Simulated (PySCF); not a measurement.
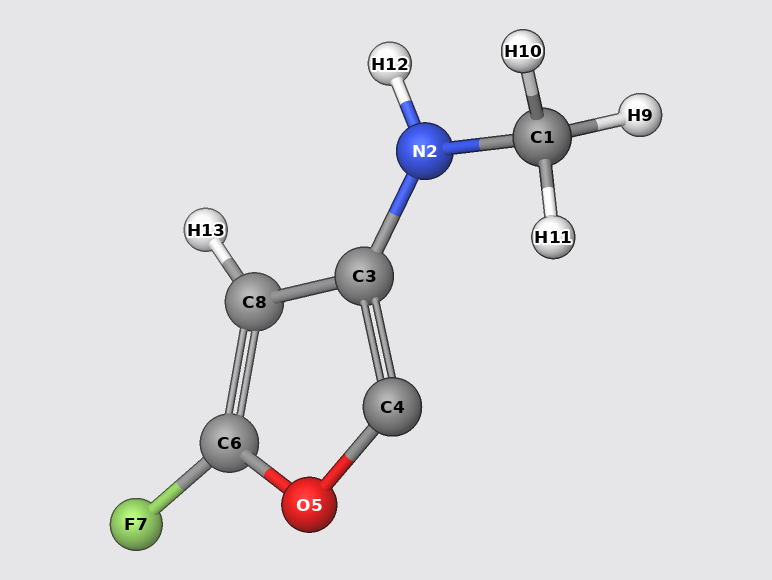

State: neutral, doublet. Computed geometry: GFN2-xTB optimisation. No frequency run is at hand to confirm it as a minimum. Level of theory: UKS B3LYP, pcH-1 on C F H N O, non-relativistic (PySCF 2.14.0). Fermi-contact and spin-dipolar terms alone, no spin-orbit part.

Which nucleus has the largest dipolar (anisotropic) hyperfine coupling?

19F at F7: principal values −78.7, −67.2, 145.9 MHz.

List the isotropic and dipolar parts for the nuclei with the largest dipolar parts, one of each equivalent set.

| atom | isotope | a_iso (MHz) | dipolar part (MHz) |
| --- | --- | --- | --- |
| F7 | 19F | 45.1 | −78.7, −67.2, 145.9 |
| C4 | 13C | 63.5 | −45.8, −39.1, 84.9 |
| C6 | 13C | 30.4 | −24.0, −21.5, 45.5 |
| C3 | 13C | 0.1 | −19.5, −15.2, 34.6 |
| N2 | 14N | 11.2 | −13.9, −13.4, 27.3 |
| H12 | 1H | −21.4 | −16.7, −4.3, 21.0 |
| C8 | 13C | −16.9 | −12.5, 5.4, 7.1 |
| H11 | 1H | 4.3 | −4.2, −1.0, 5.3 |

Cost: the PySCF run behind this (13 atoms in its input) took 58 s (wall time) on one thread of Arm Neoverse V2, with a peak memory of 0.91 GiB. The host was shared, so the time is rough.
